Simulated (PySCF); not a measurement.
Consider C$_{7}$H$_{8}$F (doublet).

```json
{"atom": "F", "x (Å)": "-0.7463", "y (Å)": "2.6697", "z (Å)": "0.7977"}
{"atom": "C", "x (Å)": "-0.2721", "y (Å)": "1.4847", "z (Å)": "0.3327"}
{"atom": "C", "x (Å)": "1.0611", "y (Å)": "1.2617", "z (Å)": "0.4397"}
{"atom": "C", "x (Å)": "1.7593", "y (Å)": "0.1260", "z (Å)": "0.0083"}
{"atom": "C", "x (Å)": "1.2405", "y (Å)": "-1.0978", "z (Å)": "-0.4503"}
{"atom": "C", "x (Å)": "-0.0334", "y (Å)": "-1.5602", "z (Å)": "-0.3763"}
{"atom": "C", "x (Å)": "-1.1894", "y (Å)": "-0.8444", "z (Å)": "0.2361"}
{"atom": "C", "x (Å)": "-1.3170", "y (Å)": "0.6070", "z (Å)": "-0.2529"}
{"atom": "H", "x (Å)": "1.6476", "y (Å)": "2.0694", "z (Å)": "0.8583"}
{"atom": "H", "x (Å)": "2.8373", "y (Å)": "0.2055", "z (Å)": "0.0279"}
{"atom": "H", "x (Å)": "1.9752", "y (Å)": "-1.7732", "z (Å)": "-0.8725"}
{"atom": "H", "x (Å)": "-0.2365", "y (Å)": "-2.5491", "z (Å)": "-0.7624"}
{"atom": "H", "x (Å)": "-1.0841", "y (Å)": "-0.8400", "z (Å)": "1.3264"}
{"atom": "H", "x (Å)": "-2.1104", "y (Å)": "-1.3787", "z (Å)": "-0.0033"}
{"atom": "H", "x (Å)": "-1.2452", "y (Å)": "0.6203", "z (Å)": "-1.3454"}
{"atom": "H", "x (Å)": "-2.2942", "y (Å)": "1.0082", "z (Å)": "0.0245"}
```

Geometry: GFN2-xTB.

Theory: UKS B3LYP, pcH-1 on C F H, non-relativistic, mean-field spin-orbit, GIAO (PySCF 2.14.0, density-fitted response routines).

> What will maps of the electron density, electron localisation function and spin density show?

C–C (1.36 Å): ρ is about 2.2 e/Å³ halfway; the ELF peaks at about 0.95 between the atoms; localised, covalent bonding.
C–F (1.36 Å): the density is about 2.2 e/Å³ at the midpoint, with its minimum of 1.7 e/Å³ about 0.5 Å from C; the ELF peaks at about 0.85 between the atoms (a shared but strongly polarised pair).
C–H (1.08 Å): ρ at the midpoint is about 2 e/Å³; the ELF climbs to about 1 towards the hydrogen, as it does in any bond to H; a covalent bond by its length.
C–C (1.40 Å): ρ is about 2 e/Å³ halfway; the ELF peaks at about 0.95 between the atoms; localised, covalent bonding.
The unpaired spin (1 electron) lies mostly on C4 (about 0.3), C6 (about 0.3) and C2 (about 0.3), in electrons by Hirshfeld's partition.

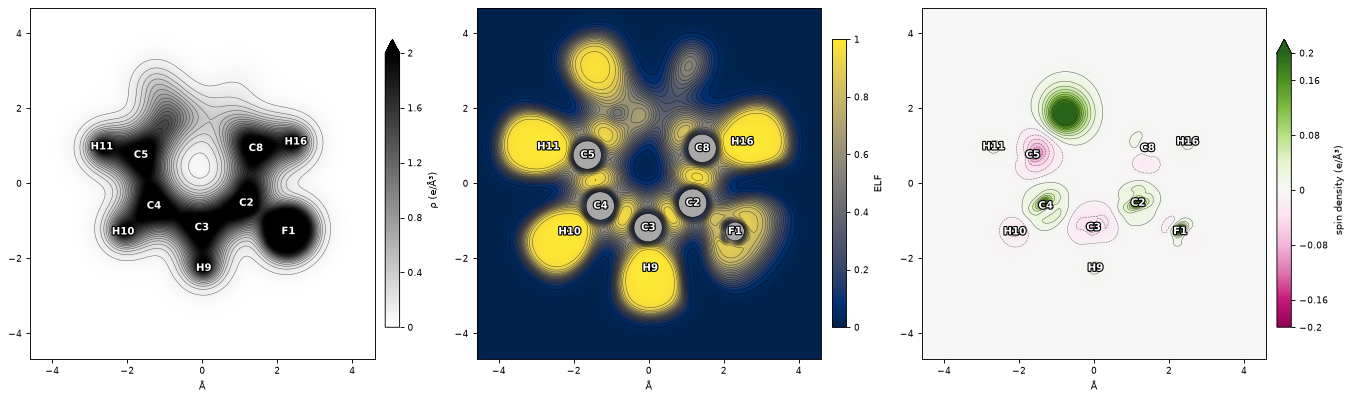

Computed electron density, electron localisation function and spin density on the plane of atoms C4, C3 and H9, in this order. Grey discs cover the atomic cores in the ELF map. 

Timing: the PySCF run behind this (16 atoms in its input) took 78 s of wall time on one thread of Arm Neoverse V1, with a peak memory of 0.96 GiB. The host was shared, so the time is rough.
